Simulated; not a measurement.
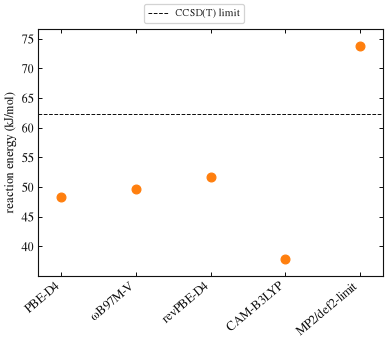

Electronic reaction energy of C₂H₉AlSi₂ (CC[SiH]1[AlH][SiH2]1) + HF (F) → CH₆AlFSi₂ (FC[SiH]1[AlH][SiH2]1) + CH₄ (C) (SMILES in brackets) at several levels (functionals in def2-TZVPP unless a basis is named), isolated molecules at PBE0-D4 triple-zeta geometries, minima by their frequencies, no zero-point or thermal terms. The line is frozen-core CCSD(T) at the basis limit (MP2 extrapolated from triple and quadruple zeta, plus CCSD(T) less MP2 in a smaller set). No dispersion term is added to CAM-B3LYP.

Question: Which level comes closest to the line (CCSD(T) limit), and which misses most?

Answer: Closest revPBE-D4 (51.6 kJ/mol), against 62.3 kJ/mol; farthest CAM-B3LYP (37.9 kJ/mol).

Question: Give the values.

Answer:
```tsv
level	kJ/mol	less CCSD(T) limit
PBE-D4	48.3	−14.0
ωB97M-V	49.7	−12.5
revPBE-D4	51.6	−10.7
CAM-B3LYP	37.9	−24.4
MP2/def2-limit	73.8	11.5
CCSD(T) limit	62.3	0.0
```

Note: one conformer of each flexible molecule.
